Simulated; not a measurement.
**Single-point calculation, with input and output: C$_{4}$H$_{3}$FSe**

System: C$_{4}$H$_{3}$FSe, multiplicity 2, SMILES Fc1ccc[se]1.
Method: UKS RPBE-d4/def2-SVP.

The geometry comes from this level: PBE0-D4/def2-TZVP.

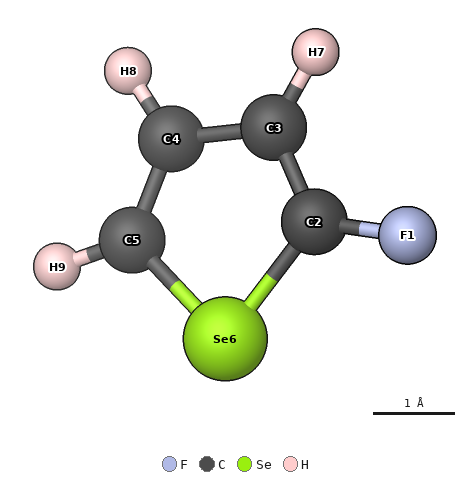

Fig. 1: The structure as given in the input (ball-and-stick view, seen at a tilt; atoms are numbered from 1 in the order of the input).

## The input
```yaml
crystal:
  periodic: [false, false, false]
  atoms:
    - {symbol: F, position_ang: [2.178194, 0.633967, -1.397907]}
    - {symbol: C, position_ang: [1.056789, 0.435288, -0.722523]}
    - {symbol: C, position_ang: [0.686163, -0.713365, -0.116977]}
    - {symbol: C, position_ang: [-0.579288, -0.616596, 0.531893]}
    - {symbol: C, position_ang: [-1.195299, 0.586029, 0.439857]}
    - {symbol: Se, position_ang: [-0.188971, 1.808326, -0.534757]}
    - {symbol: H, position_ang: [1.300019, -1.603994, -0.133715]}
    - {symbol: H, position_ang: [-1.019892, -1.450563, 1.064144]}
    - {symbol: H, position_ang: [-2.149213, 0.874707, 0.852784]}
basis:
  gaussian: {orbitals: def2-SVP}
magnetization: {spin_polarized: true, initial_magnetization: 1}
hamiltonian: {xc: {name: RPBE}, dispersion: d4, pseudopotentials: {relativity: none}}
scf: {lower_state_search: full}
output: {forces: true}
```

Run as:
```bash
dft run in.yaml --threads 4 --pin off --events-out ev --progress --plain --max-ram 10444MiB
```

## Output
```
Error: a molecule whose nuclei and cores have a total charge of 70 cannot have a net charge of 0 together with 1 unpaired electrons
```

## What the run reported

```csv
quantity,value
outcome,refused by the program
hardware,"4 threads of Intel Xeon @ 2.90GHz, 15 GiB of memory available, shared host"
```

## Diagnosis

This input holds a deliberate fault: the charge and multiplicity don't fit the number of electrons. The program refused the input: “a molecule whose nuclei and cores have a total charge of 70 cannot have a net charge of 0 together with 1 unpaired electrons”

The run behind this (9 atoms in its input) lasted 0.05 s of wall time on 4 threads of Intel Xeon Platinum 8375C. The machine was shared with other jobs. The program was a development build.
